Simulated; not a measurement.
## Molecular dynamics of C₂H₇FSi₂ (part 3 of 3)

The same run, continued: C₂H₇FSi₂, SMILES FC1[SiH2]C[SiH2]1; RKS PBE0/STO-3G. It belongs to a series of runs on one base structure; here: dynamics from the start.

Geometry of the input (Å):
```
F  1.2612  1.0066  1.9838
C  0.1871  0.5541  1.2049
Si 0.1957  -1.2388  0.5092
C  -0.4089  -0.5588  -1.1399
Si -0.0354  1.2040  -0.5915
H  -0.7585  0.7180  1.7676
H  1.5277  -1.7936  0.4202
H  -0.6709  -2.1918  1.1693
H  0.1388  -0.9030  -2.0191
H  -1.4722  -0.7375  -1.3132
H  1.1967  1.7065  -1.1566
H  -1.0843  2.1792  -0.8004
```

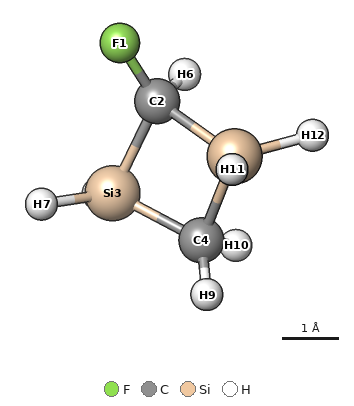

The geometry at step 141 of the log (ball-and-stick view, seen at a tilt; atoms are numbered from 1 in the order of the input).

**Trajectory as extended XYZ (Å, eV, eV/Å), 18 of the 267 frames kept, from step=0 to step=266**
```
12
Properties=species:S:1:pos:R:3:forces:R:3 step=0 time_fs=0.0 energy=-20401.84565 temperature=458.3
F     1.2612    1.0066    1.9838    0.0038   0.0006  -0.0011
C     0.1871    0.5541    1.2049   -0.0180  -0.0048  -0.0038
Si    0.1957   -1.2388    0.5092    0.0059  -0.0031  -0.0013
C    -0.4089   -0.5588   -1.1399    0.0029   0.0027   0.0060
Si   -0.0354    1.2040   -0.5915    0.0059   0.0027  -0.0030
H    -0.7585    0.7180    1.7676    0.0029   0.0014   0.0004
H     1.5277   -1.7936    0.4202    0.0012  -0.0029   0.0008
H    -0.6709   -2.1918    1.1693   -0.0005  -0.0004   0.0016
H     0.1388   -0.9030   -2.0191    0.0021  -0.0001  -0.0001
H    -1.4722   -0.7375   -1.3132   -0.0052   0.0004   0.0009
H     1.1967    1.7065   -1.1566   -0.0001   0.0020  -0.0016
H    -1.0843    2.1792   -0.8004   -0.0009   0.0015   0.0012
12
Properties=species:S:1:pos:R:3:forces:R:3 step=16 time_fs=8.0 energy=-20401.43960 temperature=327.5
F     1.2348    0.9968    2.0719   -0.1507  -0.4550  -0.8949
C     0.1942    0.5265    1.2219   -0.0570   0.7809   0.7263
Si    0.1581   -1.2072    0.4788    1.1715  -1.9588  -0.0955
C    -0.3906   -0.5535   -1.2017   -0.0410   1.1660   3.1726
Si    0.0015    1.2164   -0.6020   -0.5649  -0.2006   0.4555
H    -0.7117    0.6037    1.8641   -0.4068   0.4002  -0.6216
H     1.4626   -1.8427    0.4257    0.0621   0.3356  -0.1212
H    -0.6374   -2.2779    1.0741   -0.2594   0.5866  -0.0267
H     0.1017   -0.9619   -2.0135    1.6533  -0.7370  -2.1668
H    -1.4095   -0.8380   -1.2989   -1.5061   0.4412  -0.3454
H     1.2698    1.7556   -1.0561   -0.1358  -0.1781  -0.1213
H    -1.0486    2.2069   -0.8195    0.2348  -0.1810   0.0390
12
Properties=species:S:1:pos:R:3:forces:R:3 step=31 time_fs=15.5 energy=-20401.45595 temperature=444.9
F     1.2198    0.9686    2.1417   -0.2557  -0.5042  -0.8150
C     0.2037    0.5306    1.2629   -1.8497   1.1660  -0.6185
Si    0.1454   -1.2012    0.4474    1.4587  -0.4965  -0.4813
C    -0.3670   -0.5490   -1.2635   -0.0371   1.7500   2.3974
Si    0.0458    1.2288   -0.6090    0.8398  -1.3456   1.0116
H    -0.7953    0.7731    1.7779    1.0372  -0.4982  -0.5932
H     1.5211   -1.7002    0.3161   -0.5723   0.0054   0.2275
H    -0.6983   -2.2054    1.0258   -0.2168  -0.2693   0.2156
H     0.1851   -0.9063   -2.1258   -0.1689  -0.1409  -0.2103
H    -1.4564   -0.5899   -1.3481    0.1576  -0.3405  -0.6651
H     1.3731    1.6867   -0.9863   -0.3759   0.2078  -0.3245
H    -1.0306    2.1546   -0.8160   -0.0168   0.4659  -0.1440
12
Properties=species:S:1:pos:R:3:forces:R:3 step=47 time_fs=23.5 energy=-20401.31417 temperature=405.9
F     1.1912    0.9316    2.1598    0.2635   0.0253   0.0905
C     0.2168    0.5461    1.2559   -1.1032  -0.1543  -2.4180
Si    0.1674   -1.2079    0.4183   -2.1113   0.6501   0.3496
C    -0.3567   -0.4895   -1.2676    0.4447   0.0306  -1.6390
Si    0.1146    1.2249   -0.5904   -0.9055   0.0638  -0.0152
H    -0.8017    0.7986    1.6181    0.0863  -0.2510   0.5975
H     1.4694   -1.7212    0.4030    1.0997  -0.7726  -0.1472
H    -0.8216   -2.0797    1.0270    0.3398  -0.2458   0.0104
H     0.2154   -0.8816   -2.1878   -0.6016   0.8260   1.8942
H    -1.4266   -0.4484   -1.6382    1.1494  -0.5670   1.2635
H     1.3432    1.7164   -1.0942    0.7042   0.4061  -0.3512
H    -0.9973    2.1349   -0.9069    0.6340  -0.0113   0.3648
12
Properties=species:S:1:pos:R:3:forces:R:3 step=63 time_fs=31.5 energy=-20401.33005 temperature=361.3
F     1.1574    0.9037    2.1612    0.3897  -0.2703  -0.6841
C     0.2434    0.4976    1.1561    1.0413   0.6942   1.4923
Si    0.1822   -1.2214    0.3911    0.0104  -1.0976   0.5690
C    -0.3186   -0.4339   -1.2724    1.9114  -1.1624   0.5116
Si    0.1861    1.2347   -0.5768   -0.3863   1.6839  -1.6986
H    -0.7128    0.6463    1.6545   -1.2210   0.1439  -0.2517
H     1.4606   -1.9720    0.5138   -0.8063   0.5378  -0.5105
H    -0.8423   -1.9956    1.0495   -0.0420  -0.2582  -0.0668
H     0.4225   -0.8806   -1.9950   -1.5712   0.8817  -0.0299
H    -1.3846   -0.5184   -1.5296    0.5912  -0.3189  -0.2803
H     1.3592    1.8008   -1.2303    0.2464  -0.5237   0.5164
H    -0.7670    2.2985   -0.8699   -0.1637  -0.3104   0.4326
12
Properties=species:S:1:pos:R:3:forces:R:3 step=78 time_fs=39.0 energy=-20401.50843 temperature=357.4
F     1.1369    0.8979    2.1611    0.3620  -0.0156   0.3305
C     0.2704    0.4740    1.1687    0.2896   0.0194  -1.0775
Si    0.1824   -1.2571    0.3739    0.1248  -0.2869   1.0222
C    -0.2546   -0.4323   -1.2228    1.1931   0.1481  -0.5257
Si    0.2300    1.2561   -0.5996    0.5674   0.1965   0.6733
H    -0.7648    0.5112    1.5164   -0.7233   0.6788   0.5252
H     1.3580   -2.0570    0.3235    0.5879  -0.2727  -0.0918
H    -0.8278   -2.0047    1.0949   -0.0899  -0.1677  -0.4178
H     0.3492   -0.6900   -2.0770    0.7081  -0.4781  -0.2589
H    -1.2285   -0.6156   -1.5654   -2.1443   0.1388  -0.2483
H     1.5119    1.7083   -1.1381   -0.2650  -0.3632   0.2159
H    -0.6538    2.3583   -0.7627   -0.6105   0.4026  -0.1471
12
Properties=species:S:1:pos:R:3:forces:R:3 step=94 time_fs=47.0 energy=-20401.32852 temperature=310.4
F     1.1260    0.8936    2.1635    1.0024   0.1662   0.5733
C     0.2883    0.5043    1.1490   -1.5588  -0.1097  -0.5928
Si    0.1777   -1.2861    0.3707    1.0503   0.1399   0.0571
C    -0.2122   -0.4296   -1.2280   -0.0886   1.2357   0.8717
Si    0.2581    1.2842   -0.6187   -2.1714  -0.5393   1.7346
H    -0.7678    0.7144    1.4978    0.3824  -0.4982  -0.0301
H     1.3348   -2.1812    0.1515   -0.4307   0.6093   0.5641
H    -0.9040   -2.0436    0.9402   -0.1672  -0.2302  -0.0201
H     0.3545   -0.6290   -2.0838    1.3319  -1.0505  -1.5146
H    -1.2159   -0.5592   -1.5079   -1.9285   0.0489  -0.4682
H     1.5454    1.5613   -1.0033    1.9184   0.8046  -0.9316
H    -0.6910    2.4165   -0.7196    0.6598  -0.5766  -0.2435
12
Properties=species:S:1:pos:R:3:forces:R:3 step=110 time_fs=55.0 energy=-20401.29109 temperature=199.5
F     1.1124    0.9065    2.1802    0.1055  -0.3130  -0.9830
C     0.2723    0.5176    1.1022   -0.7618   0.1329   2.3468
Si    0.1805   -1.2971    0.3803   -1.4174   0.9000  -0.7620
C    -0.2191   -0.4223   -1.2817    0.1230   0.3690   1.1122
Si    0.2792    1.3031   -0.6301    2.5561  -0.0611  -0.7918
H    -0.7691    0.7156    1.5282    0.5418  -0.4308  -0.7194
H     1.3214   -2.1718    0.2549    0.2263   0.1532   0.2419
H    -0.9946   -2.0934    0.7995    0.7782   0.3903   0.1120
H     0.4236   -0.8499   -2.0698   -1.0096   0.5149  -0.3213
H    -1.3117   -0.3878   -1.4390    0.6203  -0.7250  -0.7665
H     1.6977    1.6410   -1.1089   -1.7862  -0.3280   0.6541
H    -0.5343    2.5158   -0.7715    0.0238  -0.6024  -0.1230
12
Properties=species:S:1:pos:R:3:forces:R:3 step=125 time_fs=62.5 energy=-20401.47186 temperature=365.2
F     1.0944    0.9200    2.1821   -0.2860  -0.1326  -0.2410
C     0.2559    0.5354    1.1318   -0.6356  -0.4438  -0.5244
Si    0.1512   -1.2808    0.3896   -1.3127   2.4204  -0.6464
C    -0.2329   -0.3874   -1.2667   -0.6987  -1.5556  -1.4306
Si    0.3155    1.3142   -0.6381    0.3400  -1.3091   0.2206
H    -0.8306    0.7014    1.3739    0.4963   0.1662   0.5840
H     1.3255   -2.0534    0.4407    0.8423  -0.6907  -0.0294
H    -1.0374   -1.9883    0.8107    0.2608  -0.2822   0.3134
H     0.2382   -0.8757   -2.1763   -0.0510   1.1207   1.1960
H    -1.3291   -0.4594   -1.5231    1.0496   0.3030   0.6764
H     1.5934    1.6860   -1.1513    0.5828   0.0279  -0.0409
H    -0.5281    2.4399   -0.8523   -0.5879   0.3759  -0.0778
12
Properties=species:S:1:pos:R:3:forces:R:3 step=141 time_fs=70.5 energy=-20401.39511 temperature=368.0
F     1.0569    0.9339    2.1766    1.0754  -0.2550   0.3347
C     0.2046    0.5476    1.1531    0.0776   0.3890  -0.5604
Si    0.0929   -1.2322    0.3952    1.8568   0.3599   0.5899
C    -0.2254   -0.3945   -1.2662   -0.3170   0.2450  -1.3434
Si    0.3300    1.3101   -0.6304   -2.2717   0.0184  -0.0710
H    -0.7766    0.8433    1.5277   -1.1877  -0.0466  -0.1794
H     1.3926   -1.9418    0.6789   -1.2562   0.4618  -0.6393
H    -1.0099   -1.9791    0.9230   -0.2351  -0.3652   0.0234
H     0.2224   -0.6780   -2.2664   -0.4185  -0.1725   1.5791
H    -1.3321   -0.3780   -1.4011    0.7729  -0.0373  -0.0890
H     1.5767    1.6955   -1.1964    0.6666   0.2420   0.0087
H    -0.7256    2.3540   -0.9300    1.2370  -0.8395   0.3467
12
Properties=species:S:1:pos:R:3:forces:R:3 step=156 time_fs=78.0 energy=-20401.50858 temperature=349.4
F     1.0380    0.9252    2.1728    0.8841  -0.0728   0.6678
C     0.1619    0.5615    1.1722   -0.4652   0.4003  -0.5182
Si    0.0671   -1.1847    0.4083    0.5527  -0.4910   0.6966
C    -0.2145   -0.3723   -1.2592    0.5427  -0.2340   0.5633
Si    0.3087    1.2888   -0.6037    0.5479   0.4538  -0.9859
H    -0.8471    0.8258    1.5178   -0.6469   0.1904   0.0394
H     1.3600   -1.7904    0.6125    0.1144  -0.1694  -0.3487
H    -0.9049   -2.1018    1.0051    0.0497   0.3280  -0.3966
H     0.3423   -0.6820   -2.1338   -0.0578  -0.5983  -0.1968
H    -1.2695   -0.3466   -1.4501   -0.7288  -0.1285  -0.6037
H     1.6256    1.7067   -1.1940   -1.0783  -0.2250   0.8164
H    -0.7558    2.1836   -1.0022    0.2854   0.5466   0.2663
12
Properties=species:S:1:pos:R:3:forces:R:3 step=172 time_fs=86.0 energy=-20401.53476 temperature=346.5
F     1.0739    0.8860    2.1756   -0.4811   0.0533   0.3349
C     0.1161    0.5632    1.2122    0.1785   0.0148  -1.1057
Si    0.0590   -1.1798    0.4370   -0.3047   0.7975  -0.3870
C    -0.2290   -0.3674   -1.2595    0.2125  -0.3549   2.3320
Si    0.2781    1.2929   -0.5680   -0.2904  -0.8347  -0.0106
H    -0.9390    0.7894    1.4735    0.2184   0.3295   0.8328
H     1.3098   -1.8093    0.5198    1.1754  -0.4241  -0.1189
H    -0.8474   -2.1204    0.9889   -0.7966  -0.3722   0.1748
H     0.3569   -0.8452   -1.9849    1.2580  -0.4939  -1.5887
H    -1.2410   -0.4232   -1.5745   -1.3005   0.1095  -0.3471
H     1.5530    1.7257   -1.0205    0.6726   0.2147  -0.0415
H    -0.7068    2.2411   -0.9131   -0.5421   0.9605  -0.0750
12
Properties=species:S:1:pos:R:3:forces:R:3 step=188 time_fs=94.0 energy=-20401.42621 temperature=278.2
F     1.1347    0.8406    2.1921    0.2974   0.0696  -0.6051
C     0.1333    0.5960    1.2162   -0.0187   0.0630   1.8544
Si    0.0748   -1.1992    0.4766   -0.4253   0.1972  -0.4566
C    -0.2084   -0.4154   -1.2577    1.0792   0.4785   2.4473
Si    0.2480    1.3031   -0.5488   -0.6628   0.9770  -0.4642
H    -0.7985    0.9590    1.7645    0.1977  -0.8633  -1.1148
H     1.3942   -1.8887    0.3922   -0.9860   0.4354   0.4776
H    -1.0094   -2.0429    1.0201    0.6763   0.1603  -0.3209
H     0.4925   -0.8879   -1.9278   -0.1088   0.1551  -0.9713
H    -1.2335   -0.4324   -1.5615   -0.7214  -0.3113  -0.7514
H     1.5977    1.8001   -0.8125   -0.3774  -0.2141  -0.1743
H    -0.7573    2.4100   -0.7972    1.0498  -1.1473   0.0795
12
Properties=species:S:1:pos:R:3:forces:R:3 step=203 time_fs=101.5 energy=-20401.46150 temperature=400.2
F     1.1800    0.7752    2.2142   -0.3586   0.6275  -0.6243
C     0.1696    0.6158    1.2361   -0.1922  -1.6921   0.1123
Si    0.0729   -1.2090    0.5015    0.4575   1.4372  -0.1028
C    -0.1616   -0.4495   -1.1974   -0.4525   0.5279  -1.4350
Si    0.2150    1.3174   -0.5635    1.8504  -0.7612   1.3527
H    -0.8231    0.8461    1.6862    0.1487   0.0419   0.1438
H     1.3494   -1.8733    0.4468    0.0454  -0.2721   0.4430
H    -0.9810   -2.0080    1.0602   -0.1525  -0.4013  -0.0969
H     0.4802   -0.7845   -2.0337    0.2511   0.0077   0.7831
H    -1.1622   -0.5825   -1.6340   -0.1087   0.3960   0.4677
H     1.6065    1.8262   -0.6915   -0.9556  -0.3829  -0.6129
H    -0.7139    2.3765   -0.7378   -0.5330   0.4715  -0.4306
12
Properties=species:S:1:pos:R:3:forces:R:3 step=219 time_fs=109.5 energy=-20401.31735 temperature=444.2
F     1.2225    0.7315    2.2226   -1.0854   0.8442  -0.6364
C     0.1838    0.6092    1.2588    1.4215  -2.0714  -0.9635
Si    0.0689   -1.2077    0.5328    0.2333   0.6321   0.5312
C    -0.1190   -0.4476   -1.1548    0.9205  -0.5502  -2.1220
Si    0.1977    1.3044   -0.5561   -0.5297  -0.2484   0.9532
H    -0.8134    0.7779    1.6080   -1.2065   0.8310   1.5364
H     1.2443   -1.9669    0.7314    1.0543  -0.1584  -0.1081
H    -0.9060   -2.1445    1.0353   -0.6201   0.3367  -0.1197
H     0.6627   -0.7541   -1.9381   -1.4388   0.2900   1.3902
H    -1.1062   -0.6499   -1.5708   -0.0884   0.1914  -0.2822
H     1.4836    1.7116   -0.9185    1.2985   0.4051  -0.4516
H    -0.7032    2.3993   -0.9285    0.0407  -0.5020   0.2725
12
Properties=species:S:1:pos:R:3:forces:R:3 step=235 time_fs=117.5 energy=-20401.21869 temperature=345.7
F     1.2357    0.7191    2.2090    1.4681   0.6094   0.4210
C     0.2094    0.5751    1.3063   -2.0133   0.4202   0.1155
Si    0.0835   -1.2041    0.5679   -1.1649  -0.7785  -0.1067
C    -0.0950   -0.4073   -1.1715    1.1908  -2.7190   0.2756
Si    0.2075    1.2751   -0.5373    1.0119   0.7044  -0.2279
H    -0.7101    0.9690    1.8695    0.4166  -0.7090  -0.9847
H     1.2699   -2.0087    0.9593   -0.5612   0.6186  -0.6340
H    -1.0976   -2.0634    0.8795    0.7726   0.7605   0.0825
H     0.7426   -0.8226   -1.7972   -1.3007   0.7517   0.0875
H    -1.0728   -0.5917   -1.6138    0.1005  -0.2443  -0.2319
H     1.5117    1.5548   -1.1346   -0.2090   0.5986   0.6132
H    -0.7852    2.2231   -1.0472    0.2887  -0.0126   0.5900
12
Properties=species:S:1:pos:R:3:forces:R:3 step=250 time_fs=125.0 energy=-20401.36600 temperature=366.8
F     1.2708    0.7098    2.2106    1.0306   0.6626   0.6653
C     0.1992    0.5649    1.3634   -1.8408   0.4823  -1.2819
Si    0.0860   -1.1935    0.5874   -1.3819   1.1605  -0.8192
C    -0.0763   -0.4447   -1.1648   -0.0581  -0.7624  -0.1649
Si    0.2330    1.2731   -0.5017    1.3500   0.2087  -0.0572
H    -0.7509    0.9501    1.8915    1.0061  -0.7048  -0.6759
H     1.3010   -1.8649    0.9299    0.1582  -0.6458  -0.0753
H    -1.1805   -1.7909    0.9317    0.2058  -0.6486   0.3051
H     0.6471   -0.7692   -1.9096    0.6537  -0.0290   0.2258
H    -1.0197   -0.6050   -1.7119   -0.1184   0.1036   0.9035
H     1.5917    1.6715   -1.0092   -1.1933   0.0117   0.6480
H    -0.7863    2.2052   -0.9564    0.1881   0.1612   0.3267
12
Properties=species:S:1:pos:R:3:forces:R:3 step=266 time_fs=133.0 energy=-20401.41241 temperature=450.5
F     1.3268    0.7069    2.2450   -1.0489   0.3699  -0.7125
C     0.2055    0.5530    1.3583    2.0891  -0.0957  -0.4238
Si    0.0675   -1.1550    0.5979    0.2344  -0.7941  -0.6294
C    -0.0551   -0.4920   -1.1634   -0.2496   2.1072   2.3213
Si    0.2788    1.2683   -0.4535   -2.6003  -0.0649   0.8335
H    -0.7234    0.7657    1.8674   -0.7972   0.6853   0.6166
H     1.2235   -1.9780    0.8480    0.0160  -0.1973   0.0327
H    -1.1487   -1.7649    1.0167   -0.4070  -0.6023   0.1286
H     0.6678   -0.7408   -1.8894    0.9118  -0.9122  -1.1398
H    -1.0656   -0.5605   -1.5268   -0.4242  -0.1684  -0.6077
H     1.4676    1.9053   -0.7367    2.0063   0.4622  -0.5542
H    -0.7201    2.3240   -0.7384    0.2696  -0.7896   0.1348
```

**Key numbers**

| quantity | value |
| --- | --- |
| outcome | finished |
| mean temperature over the second half | 364 K |
| trajectory | 266 steps, 133 fs |
| ensemble | nvt_langevin |
| temperature in the input | 500.0 K |
| time step | 0.5 fs |
| potential energy (last step) | −20401.4124 eV |
| mean-field energy (last step) | −20401.4124 eV |
| largest force (length of the vector) (last step) | 3.145 eV/Å |
| wall time | 6.2 min |
| peak memory | 0.11 GiB |

**Remarks**

So short a trajectory is not equilibrated. The logged temperature at the start can lie below the typed one, since it is counted over all degrees of freedom.

Hardware: one thread of Intel Xeon Platinum 8488C (Sapphire Rapids). The host was shared with other jobs. The program was a development build.
